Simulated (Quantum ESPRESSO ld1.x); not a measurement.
Atomic calculation, with input and output: Cf⁺

- system: the Cf⁺ ion in the configuration [Rn] 5f9 7s2 (5f5/2: 6, 5f7/2: 3).
- method: Dirac Kohn-Sham, revPBE, spin-unpolarised, spherical densities, point nucleus (Quantum ESPRESSO ld1.x 7.5)

**Input**
```
 &input
    atom='Cf',
    iswitch=1,
    rel=2,
    dft='REVPBE',
    config='[Rn] 5f9 7s2',
    rel_dist='energy',
    verbosity='high',
    lsmall=.true.,
    prefix='ld1',
    max_out_wfc=37,
    file_charge='ld1.rho',
 /
```

**The program's output**
```
     Program LD1 v.7.5 starts

     --------------------------- All-electron run ----------------------------

     dirac relativistic calculation

     atomic number is 98.00
     dft =REVPBE   lsd =0 sic =0 latt =0  beta=0.20 tr2=1.0E-14
     Exchange-correlation= REVPBE
                           (   1   4   4   4   0   0   0)
     mesh =2149 r(mesh) =  99.38811 a.u. xmin = -8.00 dx = 0.00800
     1 Ry =  13.60569312 eV, c = 137.03599908

     n l j   nl                  e(Ry)          e(Ha)          e(eV)
     Spin orbit split results
     1 0 0.5 1S 1( 2.00)   -9956.772701978   -4978.386350989-135468.7938785
     2 0 0.5 2S 1( 2.00)   -1906.135646561    -953.067823281 -25934.2966579
     2 1 0.5 2P 1( 2.00)   -1840.592970633    -920.296485316 -25042.5431228
     2 1 1.5 2P 1( 4.00)   -1453.030055986    -726.515027993 -19769.4810402
     3 0 0.5 3S 1( 2.00)    -491.301109621    -245.650554811  -6684.4921285
     3 1 0.5 3P 1( 2.00)    -461.718321021    -230.859160511  -6281.9977851
     3 1 1.5 3P 1( 4.00)    -370.923687633    -185.461843816  -5046.6738660
     4 0 0.5 4S 1( 2.00)    -130.310373470     -65.155186735  -1772.9629522
     4 1 0.5 4P 1( 2.00)    -116.776439536     -58.388219768  -1588.8244003
     4 1 1.5 4P 1( 4.00)     -92.357603648     -46.178801824  -1256.5892128
     3 2 1.5 3D 1( 4.00)    -325.710530787    -162.855265394  -4431.5175288
     3 2 2.5 3D 1( 6.00)    -308.029881400    -154.014940700  -4190.9600390
     5 0 0.5 5S 1( 2.00)     -30.361968728     -15.180984364   -413.0956291
     5 1 0.5 5P 1( 2.00)     -24.874894052     -12.437447026   -338.4401749
     5 1 1.5 5P 1( 4.00)     -18.673144588      -9.336572294   -254.0610749
     4 2 1.5 4D 1( 4.00)     -71.334392355     -35.667196177   -970.5538515
     4 2 2.5 4D 1( 6.00)     -66.959598987     -33.479799493   -911.0317555
     6 0 0.5 6S 1( 2.00)      -4.960646030      -2.480323015    -67.4930276
     5 2 1.5 5D 1( 4.00)     -10.726793613      -5.363396807   -145.9454621
     5 2 2.5 5D 1( 6.00)      -9.804686418      -4.902343209   -133.3995546
     4 3 2.5 4F 1( 6.00)     -39.266256986     -19.633128493   -534.2446426
     4 3 3.5 4F 1( 8.00)     -38.067334314     -19.033667157   -517.9324687
     6 1 0.5 6P 1( 2.00)      -3.325912616      -1.662956308    -45.2513464
     6 1 1.5 6P 1( 4.00)      -2.324762628      -1.162381314    -31.6300069
     5 3 2.5 5F 1( 6.00)      -1.226278292      -0.613139146    -16.6843661
     5 3 3.5 5F 1( 3.00)      -1.100528555      -0.550264278    -14.9734538
     7 0 0.5 7S 1( 2.00)      -0.784941697      -0.392470849    -10.6796759
     Averaged results
     1 0     1S 1( 2.00)   -9956.772701978   -4978.386350989-135468.7938785
     2 0     2S 1( 2.00)   -1906.135646561    -953.067823281 -25934.2966579
     2 1     2P 1( 6.00)   -1582.217694201    -791.108847101 -21527.1684011
     3 0     3S 1( 2.00)    -491.301109621    -245.650554811  -6684.4921285
     3 1     3P 1( 6.00)    -401.188565429    -200.594282714  -5458.4485057
     4 0     4S 1( 2.00)    -130.310373470     -65.155186735  -1772.9629522
     4 1     4P 1( 6.00)    -100.497215611     -50.248607805  -1367.3342753
     3 2     3D 1(10.00)    -315.102141155    -157.551070578  -4287.1830350
     5 0     5S 1( 2.00)     -30.361968728     -15.180984364   -413.0956291
     5 1     5P 1( 6.00)     -20.740394409     -10.370197205   -282.1874416
     4 2     4D 1(10.00)     -68.709516334     -34.354758167   -934.8405939
     6 0     6S 1( 2.00)      -4.960646030      -2.480323015    -67.4930276
     5 2     5D 1(10.00)     -10.173529296      -5.086764648   -138.4179176
     4 3     4F 1(14.00)     -38.581158316     -19.290579158   -524.9234004
     6 1     6P 1( 6.00)      -2.658479291      -1.329239645    -36.1704534
     5 3     5F 1( 9.00)      -1.154421300      -0.577210650    -15.7067019
     7 0     7S 1( 2.00)      -0.784941697      -0.392470849    -10.6796759

     final scf error:  9.5E-15 reached in  36 iterations

     Etot =  -66219.164386 Ry,  -33109.582193 Ha, -900957.629503 eV

     Ekin =   84597.978451 Ry,   42298.989225 Ha, 1151014.133625 eV
     Encl = -174112.884218 Ry,  -87056.442109 Ha,-2368926.471426 eV
     Eh   =   24375.712472 Ry,   12187.856236 Ha,  331648.463547 eV
     Exc  =   -1079.971091 Ry,    -539.985546 Ha,  -14693.755248 eV

     normalization and overlap integrals

     s(1S/1S) =  1.000000  <r> =   0.0124  <r2> =    0.0002  r(max) =   0.0072
     LC norm =  0.85143474 + SC norm =  0.14856526 =  1.00000000
     s(1S/2S) = -0.000000
     s(1S/3S) = -0.000000
     s(1S/4S) =  0.000000
     s(1S/5S) = -0.000000
     s(1S/6S) = -0.000000
     s(1S/7S) = -0.000000
     s(2S/2S) =  1.000000  <r> =   0.0511  <r2> =    0.0032  r(max) =   0.0438
     LC norm =  0.96454690 + SC norm =  0.03545310 =  1.00000000
     s(2S/3S) = -0.000000
     s(2S/4S) = -0.000000
     s(2S/5S) =  0.000000
     s(2S/6S) = -0.000000
     s(2S/7S) = -0.000000
     s(2P/2P) =  1.000000  <r> =   0.0410  <r2> =    0.0022  r(max) =   0.0315
     LC norm =  0.96443745 + SC norm =  0.03556255 =  1.00000000
     s(2P/3P) =  0.000000
     s(2P/4P) =  0.000000
     s(2P/5P) =  0.000000
     s(2P/6P) =  0.000000
     s(2P/2P) =  1.000000  <r> =   0.0521  <r2> =    0.0033  r(max) =   0.0404
     LC norm =  0.97080057 + SC norm =  0.02919943 =  1.00000000
     s(2P/3P) =  0.000000
     s(2P/4P) =  0.000000
     s(2P/5P) =  0.000000
     s(2P/6P) =  0.000000
     s(3S/3S) =  1.000000  <r> =   0.1334  <r2> =    0.0205  r(max) =   0.1238
     LC norm =  0.98772763 + SC norm =  0.01227237 =  1.00000000
     s(3S/4S) =  0.000000
     s(3S/5S) =  0.000000
     s(3S/6S) =  0.000000
     s(3S/7S) =  0.000000
     s(3P/3P) =  1.000000  <r> =   0.1249  <r2> =    0.0184  r(max) =   0.1152
     LC norm =  0.98778052 + SC norm =  0.01221948 =  1.00000000
     s(3P/4P) =  0.000000
     s(3P/5P) =  0.000000
     s(3P/6P) =  0.000000
     s(3P/3P) =  1.000000  <r> =   0.1448  <r2> =    0.0244  r(max) =   0.1341
     LC norm =  0.98966026 + SC norm =  0.01033974 =  1.00000000
     s(3P/4P) =  0.000000
     s(3P/5P) =  0.000000
     s(3P/6P) =  0.000000
     s(4S/4S) =  1.000000  <r> =   0.2883  <r2> =    0.0940  r(max) =   0.2756
     LC norm =  0.99543694 + SC norm =  0.00456306 =  1.00000000
     s(4S/5S) =  0.000000
     s(4S/6S) =  0.000000
     s(4S/7S) =  0.000000
     s(4P/4P) =  1.000000  <r> =   0.2858  <r2> =    0.0931  r(max) =   0.2712
     LC norm =  0.99554576 + SC norm =  0.00445424 =  1.00000000
     s(4P/5P) =  0.000000
     s(4P/6P) =  0.000000
     s(4P/4P) =  1.000000  <r> =   0.3240  <r2> =    0.1192  r(max) =   0.3082
     LC norm =  0.99626711 + SC norm =  0.00373289 =  1.00000000
     s(4P/5P) =  0.000000
     s(4P/6P) =  0.000000
     s(3D/3D) =  1.000000  <r> =   0.1244  <r2> =    0.0182  r(max) =   0.1030
     LC norm =  0.98976457 + SC norm =  0.01023543 =  1.00000000
     s(3D/4D) =  0.000000
     s(3D/5D) =  0.000000
     s(3D/3D) =  1.000000  <r> =   0.1301  <r2> =    0.0197  r(max) =   0.1072
     LC norm =  0.99021287 + SC norm =  0.00978713 =  1.00000000
     s(3D/4D) =  0.000000
     s(3D/5D) =  0.000000
     s(5S/5S) =  1.000000  <r> =   0.5895  <r2> =    0.3886  r(max) =   0.5661
     LC norm =  0.99844274 + SC norm =  0.00155726 =  1.00000000
     s(5S/6S) =  0.000000
     s(5S/7S) =  0.000000
     s(5P/5P) =  1.000000  <r> =   0.6089  <r2> =    0.4165  r(max) =   0.5752
     LC norm =  0.99854728 + SC norm =  0.00145272 =  1.00000000
     s(5P/6P) =  0.000000
     s(5P/5P) =  1.000000  <r> =   0.6893  <r2> =    0.5334  r(max) =   0.6486
     LC norm =  0.99881376 + SC norm =  0.00118624 =  1.00000000
     s(5P/6P) =  0.000000
     s(4D/4D) =  1.000000  <r> =   0.3182  <r2> =    0.1167  r(max) =   0.2961
     LC norm =  0.99648343 + SC norm =  0.00351657 =  1.00000000
     s(4D/5D) =  0.000000
     s(4D/4D) =  1.000000  <r> =   0.3293  <r2> =    0.1247  r(max) =   0.3058
     LC norm =  0.99665100 + SC norm =  0.00334900 =  1.00000000
     s(4D/5D) = -0.000000
     s(6S/6S) =  1.000000  <r> =   1.2922  <r2> =    1.8657  r(max) =   1.1818
     LC norm =  0.99961721 + SC norm =  0.00038279 =  1.00000000
     s(6S/7S) =  0.000000
     s(5D/5D) =  1.000000  <r> =   0.7571  <r2> =    0.6509  r(max) =   0.6914
     LC norm =  0.99902536 + SC norm =  0.00097464 =  1.00000000
     s(5D/5D) =  1.000000  <r> =   0.7847  <r2> =    0.6993  r(max) =   0.7139
     LC norm =  0.99908382 + SC norm =  0.00091618 =  1.00000000
     s(4F/4F) =  1.000000  <r> =   0.3132  <r2> =    0.1142  r(max) =   0.2564
     LC norm =  0.99699351 + SC norm =  0.00300649 =  1.00000000
     s(4F/5F) =  0.000000
     s(4F/4F) =  1.000000  <r> =   0.3185  <r2> =    0.1179  r(max) =   0.2605
     LC norm =  0.99706264 + SC norm =  0.00293736 =  1.00000000
     s(4F/5F) = -0.000000
     s(6P/6P) =  1.000000  <r> =   1.4362  <r2> =    2.3198  r(max) =   1.2802
     LC norm =  0.99969264 + SC norm =  0.00030736 =  1.00000000
     s(6P/6P) =  1.000000  <r> =   1.6919  <r2> =    3.2261  r(max) =   1.4904
     LC norm =  0.99977978 + SC norm =  0.00022022 =  1.00000000
     s(5F/5F) =  1.000000  <r> =   1.1264  <r2> =    1.5490  r(max) =   0.8582
     LC norm =  0.99951890 + SC norm =  0.00048110 =  1.00000000
     s(5F/5F) =  1.000000  <r> =   1.1626  <r2> =    1.6593  r(max) =   0.8790
     LC norm =  0.99954300 + SC norm =  0.00045700 =  1.00000000
     s(7S/7S) =  1.000000  <r> =   3.3967  <r2> =   12.9307  r(max) =   2.9893
     LC norm =  0.99994720 + SC norm =  0.00005280 =  1.00000000

     LC charge = 96.11858401 + SC charge =  0.88141599 = 97.00000000

     ------------------------ End of All-electron run ------------------------
```

**Orbitals**

```tsv
orbital	occupation	energy (eV)	⟨r⟩ (bohr)	outer maximum (bohr)
1s	2	−135468.8	0.01237	0.00720
2s	2	−25934.3	0.05106	0.0438
2p1/2	2	−25042.5	0.04099	0.0315
2p3/2	4	−19769.5	0.05209	0.0404
3s	2	−6684.5	0.1334	0.124
3p1/2	2	−6282.0	0.1249	0.115
3p3/2	4	−5046.7	0.1448	0.134
3d3/2	4	−4431.5	0.1244	0.103
3d5/2	6	−4191.0	0.1301	0.107
4s	2	−1773.0	0.2883	0.276
4p1/2	2	−1588.8	0.2858	0.271
4p3/2	4	−1256.6	0.3240	0.308
4d3/2	4	−970.554	0.3182	0.296
4d5/2	6	−911.032	0.3293	0.306
4f5/2	6	−534.245	0.3132	0.256
4f7/2	8	−517.932	0.3185	0.261
5s	2	−413.096	0.5895	0.566
5p1/2	2	−338.440	0.6089	0.575
5p3/2	4	−254.061	0.6893	0.649
5d3/2	4	−145.945	0.7571	0.691
5d5/2	6	−133.400	0.7847	0.714
6s	2	−67.493	1.292	1.18
6p1/2	2	−45.251	1.436	1.28
6p3/2	4	−31.630	1.692	1.49
5f5/2	6	−16.684	1.126	0.858
5f7/2	3	−14.973	1.163	0.879
7s	2	−10.680	3.397	2.99
```

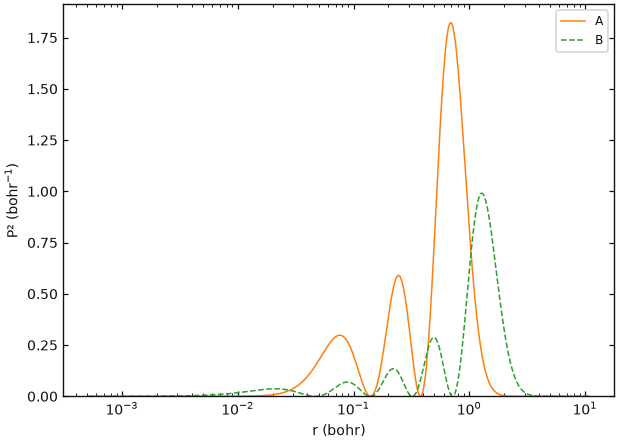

Fig. 1: The radial probability densities P² (large components) of 6p1/2 and 5d3/2. A is 5d3/2; B is 6p1/2. 5d3/2: outer maximum at 0.691 bohr, ⟨r⟩ = 0.757 bohr, 2 nodes, eigenvalue −145.9 eV; 6p1/2: outer maximum at 1.28 bohr, ⟨r⟩ = 1.44 bohr, 4 nodes, eigenvalue −45.3 eV.

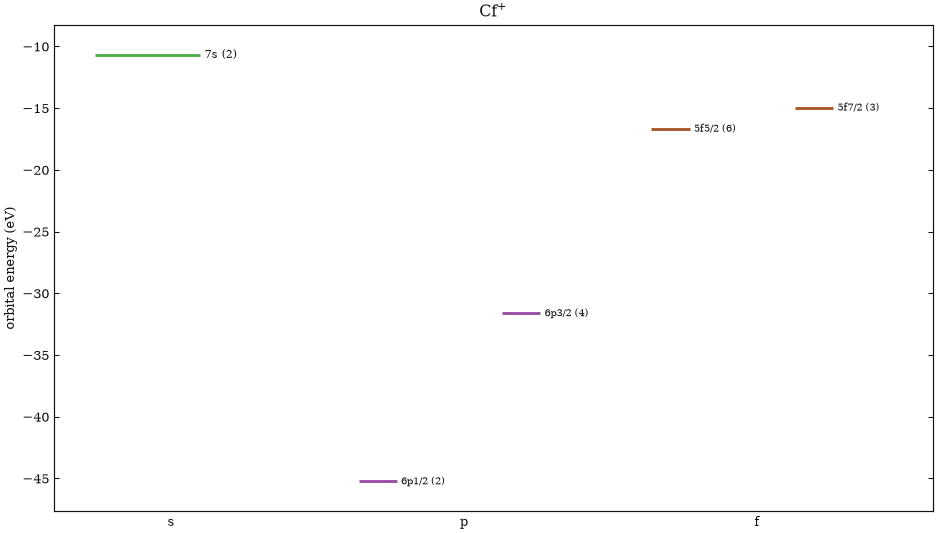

Fig. 2: The outer levels are drawn by angular momentum (occupations in brackets, the lower j at the left of each column). The highest occupied level is 7s at −10.7 eV. From the top down the occupied levels run 7s (−10.7 eV), 5f7/2 (−15.0 eV), 5f5/2 (−16.7 eV), 6p3/2 (−31.6 eV), 6p1/2 (−45.3 eV). Spin-orbit splittings: 5f 1.71 eV, 6p 13.6 eV. The open 5f shell lies under a filled one.

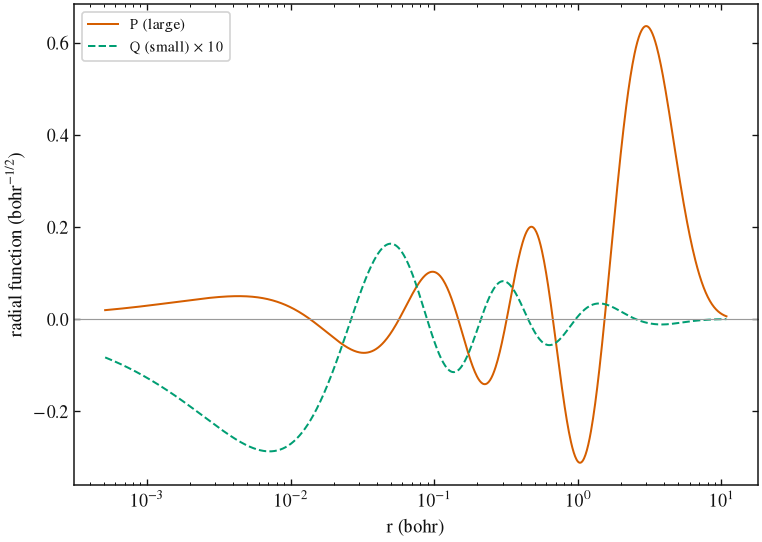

Fig. 3: The large and small radial components of one occupied spinor. It is 7s1/2. The spinor has κ = −1: the large component has l = 0 and 6 radial nodes (r = 0.0136, 0.0571, 0.147, 0.320, 0.670 and 1.54 bohr), the small one has l = 1. The small component carries 0.0053 % of the norm; ⟨r⟩ = 3.40 bohr and the eigenvalue is −10.7 eV. The nodes of P give n − l − 1 and its extent picks the shell; Q has as many nodes as P for κ < 0 and one more for κ > 0.

**Key numbers**

- outcome: converged
- total energy: −33109.5822 hartree
- kinetic energy: 42298.9892 hartree
- electron–nucleus energy: −87056.4421 hartree
- Hartree energy: 12187.8562 hartree
- exchange–correlation energy: −539.985545 hartree
- radius at density 0.001 e/bohr³: 4.73 bohr
- SCF iterations: 36
- hardware: 1 CPU thread, shared host
- wall time: 1.8 s
